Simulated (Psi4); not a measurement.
Single-point calculation, with input and output: N$_{2}$O

N$_{2}$O, computed with TPSSh/def2-TZVP, RKS (Psi4 1.11).

The geometry comes from this level: PBE0-D4/def2-TZVP.

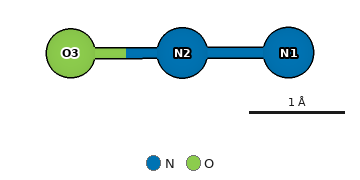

Fig. 1: The input geometry (ball-and-stick view, seen on its broad side; atoms are numbered from 1 in the order of the input). Bond lengths as drawn: N–N 1.12 Å and N–O 1.17 Å.

**The input (run.py)**
```python
import psi4

psi4.set_memory(1600000000)
psi4.set_num_threads(1)
psi4.core.set_output_file('output.dat', False)

molecule = psi4.geometry("""
0 1
N     -0.511700     1.001300    -0.167900
N     -0.008400     0.016500    -0.002800
O      0.520100    -1.017800     0.170700
symmetry c1
""")

options = {'basis': 'def2-TZVP', 'scf_type': 'df', 'guess': 'huckel'}
psi4.set_options(options)

e, wfn = psi4.energy('TPSSH', molecule=molecule, return_wfn=True)
print(f'TPSSH energy: {e:.10f} Eh')
```

Run on 1 thread of Intel Xeon (Granite Rapids), 128 GiB of memory available, shared host.

Launched with:
```bash
python run.py
```

**Output**
```
=> Loading Basis Set <=

    Name: DEF2-TZVP
    Role: ORBITAL
    Keyword: BASIS

         ---------------------------------------------------------
                                   SCF
                              RKS Reference
                        1 Threads,   1525 MiB Core
         ---------------------------------------------------------

  ==> Geometry <==

    Molecular point group: c1
    Full point group: C1v

    Geometry (in Angstrom), charge = 0, multiplicity = 1:

       Center              X                  Y                   Z               Mass
    ------------   -----------------  -----------------  -----------------  -----------------
         N            0.000031681980     0.000038850895     1.189253039876    14.003074004430
         N            0.000031681980     0.000038850895     0.071040206825    14.003074004430
         O           -0.000055473270    -0.000068025616    -1.103349409521    15.994914619570

  Running in c1 symmetry.

  Rotational constants: A = 391308416.38910  B =      0.42843  C =      0.42843 [cm^-1]
  Rotational constants: A = 11731131198537.65820  B =  12844.01759  C =  12844.01758 [MHz]
  Nuclear repulsion =   61.347861729966489

  Charge       = 0
  Multiplicity = 1
  Electrons    = 22
  Nalpha       = 11
  Nbeta        = 11

  ==> Algorithm <==

  SCF Algorithm Type is DF.
  DIIS enabled.
  MOM disabled.
  Fractional occupation disabled.
  Guess Type is HUCKEL.
  Energy threshold   = 1.00e-06
  Density threshold  = 1.00e-06
  Integral threshold = 1.00e-12

  ==> Primary Basis <==

  Basis Set: DEF2-TZVP
    Blend: DEF2-TZVP
    Number of shells: 33
    Number of basis functions: 93
    Number of Cartesian functions: 108
    Spherical Harmonics?: true
    Max angular momentum: 3

  ==> DFT Potential <==

   => LibXC <=

    Version 7.1.2

   => Composite Functional: TPSSH <=

    TPSSh Hyb-GGA Exchange-Correlation Functional

    Deriv               =              1
    GGA                 =           TRUE
    Meta                =           TRUE

    Exchange Hybrid     =           TRUE
    MP2 Hybrid          =          FALSE

   => Exchange Functionals <=

    0.9000   Tao, Perdew, Staroverov & Scuseria

   => Exact (HF) Exchange <=

    0.1000               HF

   => Correlation Functionals <=

    1.0000   Tao, Perdew, Staroverov & Scuseria

   => LibXC Density Thresholds  <==

    XC_HYB_MGGA_XC_TPSSH:  1.00E-15

   => Molecular Quadrature <=

    Radial Scheme          =       TREUTLER
    Pruning Scheme         =           NONE
    Nuclear Scheme         =       TREUTLER

    Blocking Scheme        =         OCTREE
    BS radius alpha        =              1
    Pruning alpha          =              1
    Radial Points          =             75
    Spherical Points       =            302
    Total Points           =          64502
    Total Blocks           =            552
    Max Points             =            254
    Max Functions          =             92
    Weights Tolerance      =       1.00E-15

   => Loading Basis Set <=

    Name: (DEF2-TZVP AUX)
    Role: JKFIT
    Keyword: DF_BASIS_SCF

  ==> Integral Setup <==

  DFHelper Memory: AOs need 0.017 GiB; user supplied 0.733 GiB.
  SCF_SUBTYPE=INCORE selected. In-core MEM_DF algorithm will be used.
  Using in-core AOs.

  ==> MemDFJK: Density-Fitted J/K Matrices <==

    J tasked:                   Yes
    K tasked:                   Yes
    wK tasked:                   No
    Memory [MiB]:               750
    Algorithm:                 Core
    Schwarz Cutoff:           1E-12
    Mask sparsity (%):       0.4856
    Fitting Condition:        1E-10

   => Auxiliary Basis Set <=

  Basis Set: (DEF2-TZVP AUX)
    Blend: DEF2-UNIVERSAL-JKFIT
    Number of shells: 75
    Number of basis functions: 231
    Number of Cartesian functions: 279
    Spherical Harmonics?: true
    Max angular momentum: 4

  Cached 100.0% of DFT collocation blocks in 0.385 [GiB].

  Minimum eigenvalue in the overlap matrix is 1.2185804878E-04.
  Reciprocal condition number of the overlap matrix is 2.2060230426E-05.
    Using symmetric orthogonalization.

  ==> Pre-Iterations <==

   -------------------------------------------------------
    Irrep   Nso     Nmo     Nalpha   Nbeta   Ndocc  Nsocc
   -------------------------------------------------------
     A         93      93      11      11      11       0
   -------------------------------------------------------
    Total      93      93      11      11      11       0
   -------------------------------------------------------

  ==> Iterations <==

                           Total Energy        Delta E     RMS |[F,P]|

   @DF-RKS iter   1:  -183.65225190482144   -1.83652e+02   1.98608e-02 DIIS/ADIIS
   @DF-RKS iter   2:  -181.88786616833383    1.76439e+00   3.13145e-02 DIIS/ADIIS
   @DF-RKS iter   3:  -184.21653520695662   -2.32867e+00   1.23767e-02 DIIS/ADIIS
   @DF-RKS iter   4:  -184.21405233960689    2.48287e-03   1.23268e-02 DIIS/ADIIS
   @DF-RKS iter   5:  -184.74047094277347   -5.26419e-01   1.68156e-03 DIIS/ADIIS
   @DF-RKS iter   6:  -184.74731960129989   -6.84866e-03   8.56241e-04 DIIS/ADIIS
   @DF-RKS iter   7:  -184.74970042258724   -2.38082e-03   2.71305e-05 DIIS
   @DF-RKS iter   8:  -184.74970291016459   -2.48758e-06   5.73392e-06 DIIS
   @DF-RKS iter   9:  -184.74970299596379   -8.57992e-08   1.04946e-06 DIIS
   @DF-RKS iter  10:  -184.74970299968720   -3.72341e-09   7.13126e-08 DIIS
  Energy and wave function converged.

  ==> Post-Iterations <==

   Electrons on quadrature grid:
      Ntotal   =   21.9999994578 ; deviation = -5.422e-07

    Orbital Energies [Eh]
    ---------------------

    Doubly Occupied:

       1A    -19.153799     2A    -14.468427     3A    -14.339585
       4A     -1.227091     5A     -1.065638     6A     -0.587310
       7A     -0.549861     8A     -0.549861     9A     -0.458150
      10A     -0.329842    11A     -0.329842

    Virtual:

      12A     -0.027070    13A     -0.027070    14A      0.066381
      15A      0.233068    16A      0.283371    17A      0.283371
      18A      0.283630    19A      0.329095    20A      0.404811
      21A      0.404811    22A      0.416871    23A      0.533812
      24A      0.533812    25A      0.683844    26A      0.777833
      27A      0.777833    28A      0.842189    29A      0.880922
      30A      1.076501    31A      1.076501    32A      1.141637
      33A      1.141637    34A      1.454267    35A      1.580208
      36A      1.580208    37A      1.624281    38A      1.624281
      39A      1.742815    40A      1.842577    41A      1.908404
      42A      1.908404    43A      2.104885    44A      2.104885
      45A      2.120896    46A      2.201049    47A      2.315334
      48A      2.315334    49A      2.828524    50A      2.875446
      51A      2.875446    52A      3.062079    53A      3.440847
      54A      3.451270    55A      3.451272    56A      3.580061
      57A      3.580061    58A      3.939955    59A      3.939955
      60A      4.046827    61A      4.046827    62A      4.240465
      63A      4.240465    64A      4.242813    65A      4.242835
      66A      4.317547    67A      4.476439    68A      4.476459
      69A      4.593398    70A      4.649979    71A      4.649980
      72A      4.906996    73A      4.930879    74A      4.930880
      75A      5.126351    76A      5.126351    77A      5.738618
      78A      5.738621    79A      5.829913    80A      5.829913
      81A      5.851428    82A      6.202553    83A      6.219430
      84A      6.219493    85A      6.820422    86A      6.820422
      87A      7.306512    88A      7.306512    89A      7.334237
      90A      7.572947    91A     31.872908    92A     32.908779
      93A     44.221849

    Final Occupation by Irrep:
              A
    DOCC [    11 ]
    NA   [    11 ]
    NB   [    11 ]

  @DF-RKS Final Energy:  -184.74970299968720

   => Energetics <=

    Nuclear Repulsion Energy =             61.3478617299664890
    One-Electron Energy =                -372.2410758303120701
    Two-Electron Energy =                 146.3461431391565384
    DFT Exchange-Correlation Energy =     -20.2026320384981659
    Empirical Dispersion Energy =           0.0000000000000000
    VV10 Nonlocal Energy =                  0.0000000000000000
    Total Energy =                       -184.7497029996872016

Computation Completed

Properties will be evaluated at   0.000000,   0.000000,   0.000000 [a0]

Properties computed using the SCF density matrix

 Multipole Moments:

 ------------------------------------------------------------------------------------
     Multipole            Electronic (a.u.)      Nuclear  (a.u.)        Total (a.u.)
 ------------------------------------------------------------------------------------

 L = 1.  Multiply by 2.5417464519 to convert [e a0] to [Debye]
 Dipole X            :          0.0000180           -0.0000005            0.0000175
 Dipole Y            :          0.0000221           -0.0000006            0.0000215
 Dipole Z            :         -0.0181643           -0.0089621           -0.0271265
 Magnitude           :                                                    0.0271265

 ------------------------------------------------------------------------------------

	total time  =          4 seconds =       0.07 minutes
```

**Standard output**
```
TPSSH energy: -184.7497029997 Eh
```

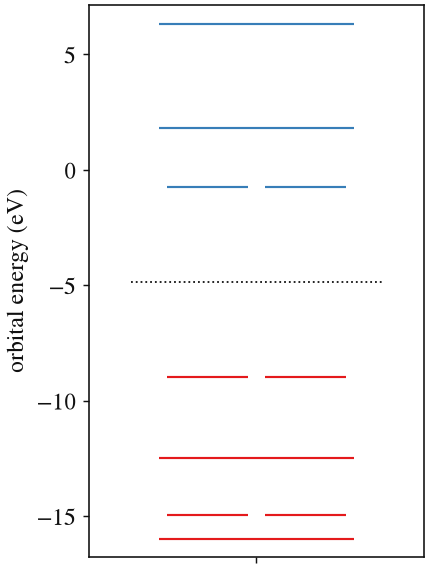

Fig. 2: Orbital energies near the frontier; the dotted line parts filled from empty levels, and levels within 0.02 eV of each other stand side by side. Highest filled −8.98 eV, lowest empty −0.74 eV, 8.24 eV apart.

**Results in brief**

| quantity | value |
| --- | --- |
| outcome | converged |
| total energy | −184.749703 hartree |
| basis functions | 93 |
| HOMO | −8.98 eV |
| LUMO | −0.74 eV |
| dipole moment | 0.07 D |
| wall time | 4.8 s |
| peak memory | 0.61 GiB |
